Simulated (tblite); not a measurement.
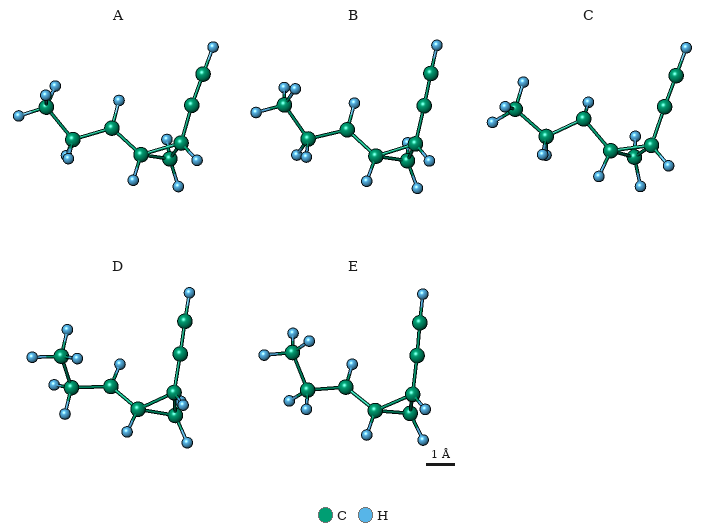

5 geometries from one relaxation of C$_{8}$H$_{11}$ (multiplicity 2), in shuffled order. The picture is a ball-and-stick view, seen face on.

Method: tblite, GFN2-xTB geometry optimisation, gas phase. 

Question: Order the frames from highest to lowest energy.

Answer: C, A, B, E, D. They are steps 0, 37, 73, 137, 174, at +25.6 kcal/mol, +2.60 kcal/mol, +0.97 kcal/mol, +0.40 kcal/mol relative to the last. The energy falls by 25.6 kcal/mol in 174 geometry steps. The largest move after the best rigid fit is that of an H atom, 1.57 Å. Largest moves by element: H 1.57 Å, C 1.16 Å. Near-neighbour distances that change, for instance: C–C 1.517 → 1.430 Å, C–C 1.495 → 1.565 Å, C–C 1.479 → 1.419 Å, C–H 1.138 → 1.088 Å. Bond angles that change, for instance: C–C–C 105.0° → 122.5°, C–C–H 108.4° → 118.5°, C–C–C 113.5° → 120.3°. Among other motions, torsion angles change about C–C by about 35°.

The GFN2-xTB geometry optimisation behind this (19 atoms in its input) took 1.2 s (wall time) on one thread of Intel Xeon Platinum 8488C, with a peak memory of 0.18 GiB. The host was shared with other jobs, which can slow a run.
